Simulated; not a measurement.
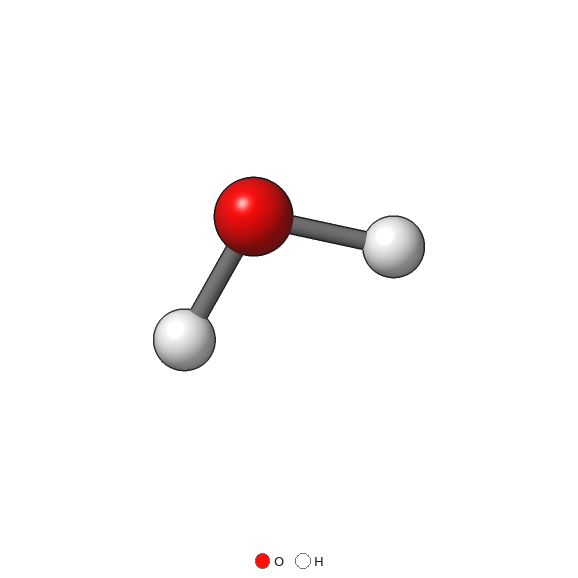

Ball-and-stick drawing of a structure. Every bond is drawn as one stick, whatever its order.

The computed structure is the end point of a PBE0-D4/def2-TZVP optimisation.

**What is the molecular formula?**

H2O, 3 atoms: 2 hydrogen and 1 oxygen.

**Which point group does it belong to?**

C2v.

The parts below concern this one geometry. Atoms keep their numbers from picture to picture.

Electronic properties

Level of theory: RKS PBE0-D4/def2-TZVPP.

Predict the main results.

- HOMO energy (Kohn–Sham orbital): −8.90 eV
- LUMO energy (Kohn–Sham orbital): 0.85 eV
- HOMO–LUMO gap: 9.75 eV

Vibrations

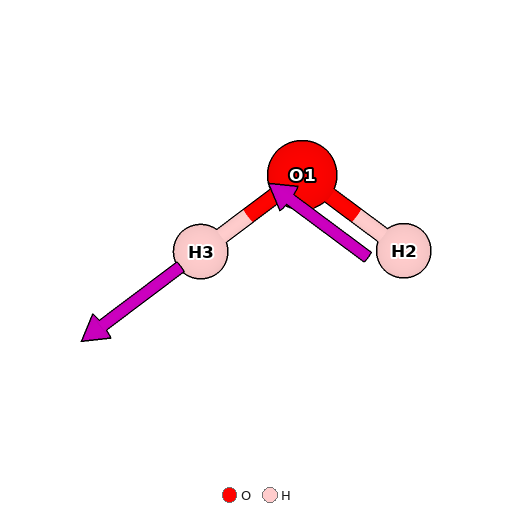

The arrows show one normal mode. Harmonic vibrations computed with RKS PBE0-D4/def2-TZVP at a stationary point of the same level.

**What kind of motion is it?**

Mostly out-of-phase stretching of 2 O–H bonds.

**Estimate its harmonic wavenumber.**

3958 cm⁻¹; it is mode 3 of 3 counted from the lowest.

Dipole moment

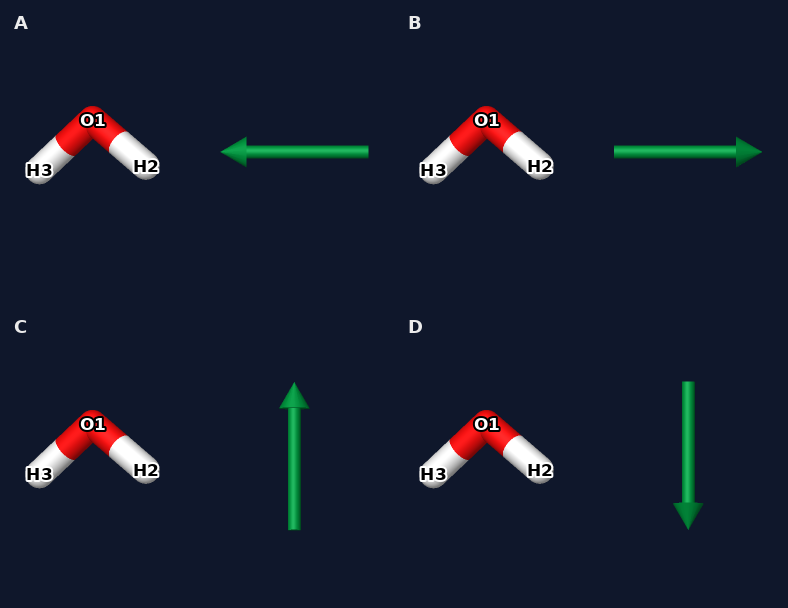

The same molecule four times, each with an arrow. Properties computed with RKS PBE0-D4/def2-TZVP.

**Which arrow points along the dipole moment, from the negative to the positive end?**

D. The dipole moment is 2.07 D; it points from the side of O1 to the side of H2, H3 (the outermost atoms at the two ends).

Charges

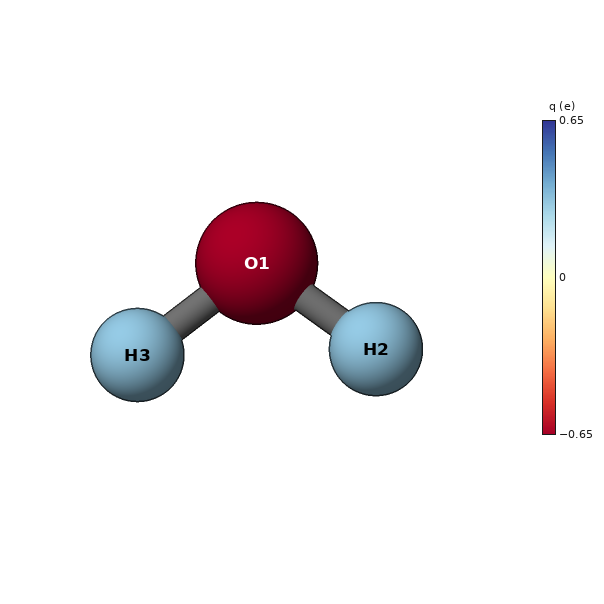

Atoms are coloured by their Mulliken charges. Properties computed with RKS PBE0-D4/def2-TZVP.

Give the Mulliken charges atom by atom.

```tsv
atom	value (e)
O1	−0.65
H2	0.32
H3	0.32
```

Mulliken values depend strongly on the basis set and can even reverse the polarity of a bond.

Wall time of the runs with 3 atoms in the input: PBE0-D4/def2-TZVPP, 0.15 s; PBE0-D4/def2-TZVP relaxation, 0.65 s; PBE0-D4/def2-TZVP vibrational analysis, 1.1 s. They ran on 4 threads of Arm Neoverse V1. Launch command: `dft run in.yaml --threads 4 --pin off --events-out ev --progress --plain --max-ram 9574MiB`. The times give a sense of scale, and aren't a controlled comparison. The hosts were shared with other jobs. The program was a development build.
